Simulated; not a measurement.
## Single-point calculation, with input and output: Y

Y (Pm-3m, 1 atom in the cell), computed with DFT, PBE, all-electron PAW with datasets made for the crystal, scalar-relativistic, no spin polarisation.

It belongs to a series of runs on one base structure; here: volume scaled by 1, crystal datasets.

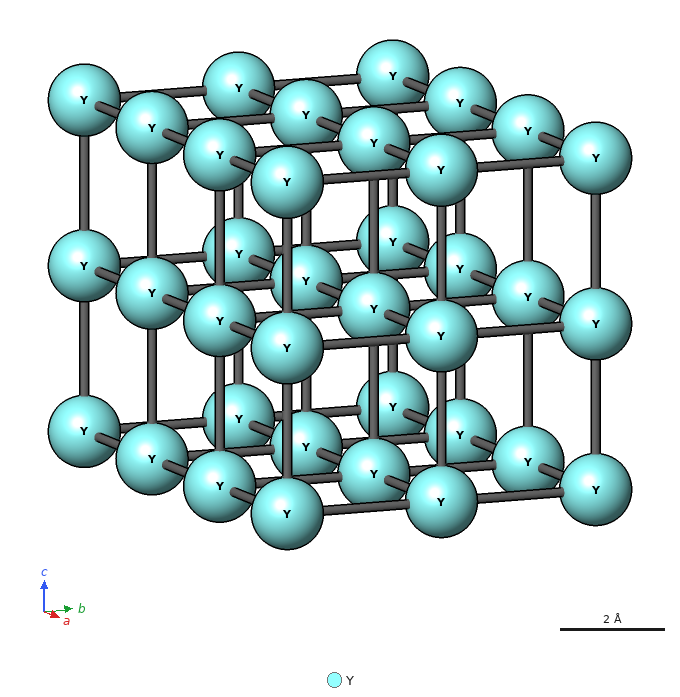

*The structure (ball-and-stick view of the cell of the calculation, repeated 3 × 2 × 2, seen slightly off an axis).*

## Input file
```yaml
crystal:
  lattice:
    - [3.2667355472, 0.0, 0.0]
    - [0.0, 3.2667355472, 0.0]
    - [0.0, 0.0, 3.2667355472]
  atoms:
    - { symbol: "Y", position: [0.0, 0.0, 0.0] }
kpoints:
  mp_grid: { grid: [12, 12, 12] }
scf:
  occupations: { method: fermi_dirac, width: 0.08 }
hamiltonian:
  xc: pbe
  pseudopotentials: { kind: all_electron, datasets: crystal }
output:
  forces: true
  stress: true
  eigenvalues: true
```

Run as:
```bash
dft run input.yaml --threads 1 --pin off --max-ram 2048MiB --backend cpu --events-out ev --progress --plain --runs-dir out
```

## Log
```
hamiltonian.pseudopotentials.datasets: crystal makes datasets for this crystal and solves the spheres of its atoms anew in each pass: cutoff 200.0 eV, the density's 800.0 eV; recipe 4c44f89e5d2b.33, for an error of 0.50 meV an atom under PBE, 0.5 meV for the cell; an energy difference from a run of another recipe may be off by several times the error for the cell, under r2SCAN by more, where some 0.1 meV an atom stays at smaller errors; Y in spheres of 1.376 Å, 11 of its electrons in bands
band count auto-derived: 11 (N_el = 11.0; filled up to band 6; 10 by the electrons, moments and atoms)
Engine: dft, aarch64-unknown-linux-gnu
Pseudopotentials: kind: all_electron
Pseudopotential: Y, paw, valence charge 11, recommended cutoff 200 eV (normal), crystal/all_electron/pbe/scalar/gaussian/Y, Koelling and Harmon's equation, gaussian nucleus
Functional definition: PBE
  parameter kappa = 0.804
  parameter beta = 0.06672455060314922
  exchange = pbe_x(kappa = kappa, mu = beta*pi^2/3)
  correlation = pbe_c(beta = beta)
Crystal: 1 atoms, lattice volume = 34.861 Å³
Basis set: ecut = 200 eV, 251 PW (Γ), exchange–correlation on 32×32×32 points (8 copies of the dense FFT grid, shifted against one another)
Bands: 11, of which v1, the nominal top of the filled ones, is band 6 counted from 1 (5 counted from 0)
Symmetry: 48 space group operations
Space group: Pm-3m (ITA 221), of the structure as read, at distance tolerance 3.3e-5 Å
k-points: 84 of 1728
Non-local potential: Y, projectors of the file, l = 0: 2, l = 1: 2, l = 2: 2
PAW form: soft (Blöchl's): semilocal exchange-correlation on the pseudo side does not see the compensation charge
PAW one-centre angular grid: Y, 590 points (default); XC on its mesh's 1893 points in the sphere
Initial density: superposition of atomic densities (neutral atoms: chi_scale 0, normalization atom)
Initial wavefunctions: pseudopotential atomic-orbital guess
Functional: x = pbe(κ = 0.804, μ = 0.2195149727645171), c = pbe(β = 0.06672455060314922)
iter 1 solved again at ethr=6.30e-4 eV; its pass at ethr=1.00e-1 eV (dr2=6.93e-2 eV) is discarded
SCF iter   1: F=—  HF=-92118.561420 eV  |F-HF|=—  |Δ(HF+E_count)|=         —  Δρ=1.04e-2  dr2=7.23e-2  ethr=6.30e-4  ⟨swp⟩=3.6  Hψ=5191  notcnv=1
preconditioner: auto → none  [metal: Δε(μ)=0.005 eV  Ē_g=4.941 eV  σ=0.080 eV  W_gap=0.02  n_scr=6 (ndim 8)  ℏωp=10.9 eV  f_vac=0.000  D(μ)=2.69/eV (n_scr^D=26)  sad-step TF]
SCF iter   2: F=—  HF=-92118.546309 eV  |F-HF|=—  |Δ(HF+E_count)|=   1.51e-2  Δρ=6.20e-3  dr2=2.80e-2  ethr=6.30e-4  ⟨swp⟩=2.0  Hψ=1834  notcnv=0  defer=2
iter 3 solved again at ethr=9.57e-6 eV; its pass at ethr=2.54e-4 eV (dr2=1.05e-3 eV) is discarded
SCF iter   3: F=—  HF=-92118.545474 eV  |F-HF|=—  |Δ(HF+E_count)|=   8.35e-4  Δρ=1.68e-3  dr2=1.05e-3  ethr=9.57e-6  ⟨swp⟩=2.0  Hψ=4398  notcnv=0
SCF iter   4: F=—  HF=-92118.545450 eV  |F-HF|=—  |Δ(HF+E_count)|=   2.45e-5  Δρ=3.12e-4  dr2=2.13e-5  ethr=9.57e-6  ⟨swp⟩=3.0  Hψ=1649  notcnv=0
SCF iter   5: F=—  HF=-92118.545475 eV  |F-HF|=—  |Δ(HF+E_count)|=   2.50e-5  Δρ=6.62e-5  dr2=2.48e-6  ethr=1.93e-7  ⟨swp⟩=3.0  Hψ=1744  notcnv=0
SCF iter   6: F=—  HF=-92118.545474 eV  |F-HF|=—  |Δ(HF+E_count)|=   9.09e-7  Δρ=1.25e-5  dr2=5.75e-8  ethr=2.25e-8  ⟨swp⟩=3.0  Hψ=1739  notcnv=0
SCF iter   7: F=-92118.545474 eV  HF=-92118.545474 eV  |F-HF|=3.35e-10  |Δ(HF+E_count)|=   2.23e-8  Δρ=1.11e-6  dr2=4.59e-10  ethr=5.23e-10  ⟨swp⟩=3.0  Hψ=1813  notcnv=0
SCF 1 converged in 7 iterations: F = -92118.545474 eV  dr2 = 4.59e-10
  Residual-converged pass: ⟨swp⟩=3.0  Hψ=1582  notcnv=0  max |occ|·‖R‖ = 3.7e-6 eV (tolerance 3.7e-6 eV)  dr2=4.80e-10  dr2_onsite=2.18e-10  max |Δocc| = 5.1e-10
  greatest PAW one-centre occupation: 0.993 electrons in one spin orbital (limit 2), on the Y atom at site 0 (counted from 0), in its partial waves of l = 0
SCF converged after 7 iterations
Free energy (F): -92118.545474 eV
Harris-Foulkes:  -92118.545474 eV  (|F-HF|=3.35e-10)
Internal energy: -92118.489028 eV  (E = F + TS)
E sigma→0 (E₀):  -92118.517251 eV
Entropy (-TS):   -0.056446 eV (-56.446 meV/atom)
Past the cutoff: the bands carry plane waves up to 1.75 times it, of which those up to 1.5 times it add -0.000602 eV an atom, each by itself; the spheres take 0.000529 eV an atom off the energy for waves past 1.75 times it
By the cutoff:   a pressure is off by up to 0.007 GPa (1.2 times the spheres' own share and the shells' term, over an atom's volume, and 0.004 GPa: a bound that held against runs at twice the plane waves)
Past the cutoffs: a stress includes 0.0027 GPa for waves and charges beyond them, in addition to the slope of what the spheres take
In the spheres:  the bands' charges fall short by 2.2e-7 e at most (sound up to 1e-3)
Fermi energy:    10.059242 eV
--- Per-component energies (eV) ---
  E_band       = -116.246640
  E_kinetic    = 153.339858
  E_local      = -551.144436  (includes V_loc(G=0)·N_el)
  E_nonlocal   = 94.524584
  E_hartree    = 240.800544
  E_xc         = -76.272987
  E_vxc        = -99.121788  (∫ρ·V_xc dr)
  E_paw        = -92537.694047  (= ΣΔE_a)
  E_vpaw       = -1510.058155  (= ΣTr[D̂ρ^β])
  E_ewald      = -756.655282
  E_smearing   = -0.056446  (= −TS)
  E_closure    = 1314.612739  (closes the sum)
  Σ components = -92118.545474   (vs F -92118.545474, Δ=0.00e0)
  The terms above E_closure are by the made datasets' own strengths, without shells solved beside the bands.
--- Forces (eV/Å), atoms counted from 1 ---
  atom   1  Y     -0.00000000    -0.00000000     0.00000000
  max |Σ_I F_I| component: 1.39e-32 eV/Å
--- Stress (GPa, compression-positive) ---
        0.002839       0.000000       0.000000
        0.000000       0.002839       0.000000
        0.000000       0.000000       0.002839
  P = ⅓ Tr σ = 0.0028 GPa (0.028 kbar)
--- Band table (eV; the first three rows and the last of 84) ---
  k-point 0: bands = ["-32.9203", "-12.5792", "-12.5792", "-12.5792", "5.6230", "9.4540", "9.4540", "15.2380", "15.2380"]
  k-point 1: bands = ["-32.9159", "-12.6287", "-12.5751", "-12.5751", "5.7570", "9.4949", "9.5698", "14.9801", "14.9801"]
  k-point 2: bands = ["-32.9038", "-12.7615", "-12.5637", "-12.5637", "6.1342", "9.6104", "9.8797", "14.3969", "14.3969"]
  k-point 83: bands = ["-32.7261", "-13.0884", "-13.0884", "-13.0884", "9.4976", "9.4976", "9.4976", "15.6264", "16.9055"]
```

## Key numbers

- outcome: converged
- space group (tolerance 0.01 Å): Pm-3m (221)
- electrons in bands (core shells apart): 11
- free energy: −92118.5455 eV
- Fermi energy: 10.059 eV
- pressure: 0.00 GPa
- largest force (length of the vector): under 0.001 eV/Å
- hardware: 1 thread of Arm Neoverse V2, 24 GiB of memory available, shared host
- wall time: 3.2 s
- peak memory: 0.29 GiB
